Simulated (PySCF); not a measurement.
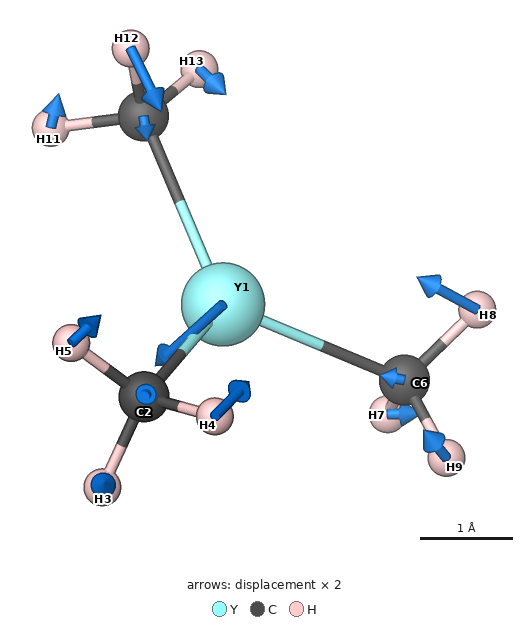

This is a relaxation of C3H9Y. The starting structure is drawn; blue arrows show the displacements, magnified 2 times. The two geometries are superimposed by the best rigid fit.

The picture is a ball-and-stick view, seen from a free direction.

The start is a saddle point found before, displaced along its imaginary mode.

These are results of RKS PBE0, Y def2-SVP with ECP28, C def2-SVP, H def2-SVP; non-relativistic Hamiltonian with scalar-relativistic core potentials; density fitting (PySCF), not measurements. (symmetry kept (C3))

Which element moves most?

Answer. Yttrium: up to 0.64 Å, against 0.42 Å for hydrogen.

Describe the change and its energy.

Answer. The energy falls by 7.67 kJ/mol in 20 geometry steps. Largest force component: 0.35 eV/Å at the start, 0.0089 eV/Å at the end. The atom that moves furthest after the best rigid fit is the Y atom (0.64 Å). By element the largest moves are Y 0.64 Å, H 0.42 Å, C 0.15 Å. Some distances before and after: C–Y 2.363 → 2.340 Å, C–H 1.118 → 1.108 Å. Among the angles between lasting bonds that change: C–Y–C 119.6° → 110.7°, Y–C–H 110.9° → 114.5°, Y–C–H 113.5° → 110.1°. The run took 2.3 min on 2 threads of AMD EPYC 7R43 64-Core Processor (Zen 3), with other jobs on the host, peak memory 2.2 GiB.
